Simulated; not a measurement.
## How methods differ on C2F4O (trifluoroacetyl fluoride)

The species is C2F4O (7 atoms), meant as a singlet with charge 0. SMILES: `O=C(F)C(F)(F)F`. The shape was relaxed beforehand at wB97X-V/def2-SVP.

```
atom    x (Å)    y (Å)    z (Å)
   O   1.0654  -1.3966   0.7008
   C   0.0885  -0.7961   0.4340
   F  -1.1394  -1.1976   0.7385
   C   0.0179   0.5518  -0.3064
   F  -0.7007   0.4153  -1.4196
   F  -0.5672   1.4609   0.4719
   F   1.2355   0.9623  -0.6192
```

Quantity: the dissociation energy of the C4–C2 bond into doublet CF3 and doublet COF (shapes relaxed at wB97X-V/def2-SVP, no zero-point term), in eV. The values are calculated.

```tsv
level	kind	program	value (eV)	less CCSD(T)/def2-SVP	CPU time (all runs)
HF/def2-SVP	Hartree–Fock	unnamed code	3.07	-0.87	2.1 s
SVWN5/def2-SVP	LDA	unnamed code	4.74	+0.80	2.2 s
PBE/def2-SVP	GGA	unnamed code	3.96	+0.02	4.1 s
r2SCAN/def2-SVP	meta-GGA	unnamed code	3.90	-0.04	8.2 s
PBE0-D4/def2-SVP	global hybrid	unnamed code	4.07	+0.13	5.7 s
CAM-B3LYP/def2-SVP	range-separated hybrid	unnamed code	4.03	+0.09	6.2 s
B2PLYP/def2-SVP	double hybrid	unnamed code	3.92	-0.02	8.3 s
RPA@PBE/def2-SVP	RPA	unnamed code	3.80	-0.14	6.5 s
CCSD(T)/def2-SVP	coupled cluster or CI	unnamed code	3.94	0.00	27 s
```

Differences are taken from CCSD(T)/def2-SVP for orientation; it has basis-set and higher-order errors of its own. The values span 3.07 to 4.74 eV. Hartree–Fock misses the correlation of the electron pair that is broken and comes out low. Measured bond enthalpies also hold zero-point and thermal terms, a few tenths of an eV less. Times are those of the runs behind each value, whatever else they computed, on shared processors: orders of magnitude only.

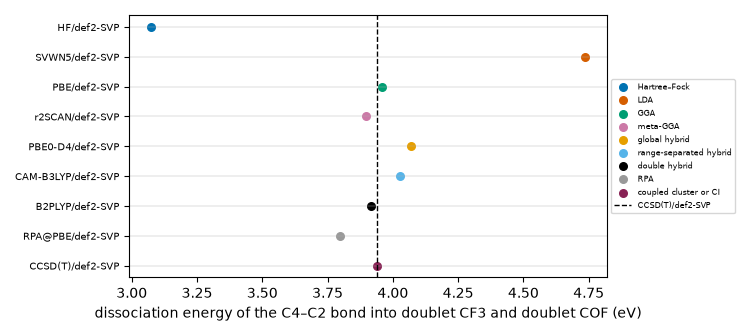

The values of the table, level by level.

Hardware used for the timed runs behind this: one thread of Intel Xeon Platinum 8259CL (Skylake/Cascade Lake). The hosts were shared with other jobs. The program was a development build.
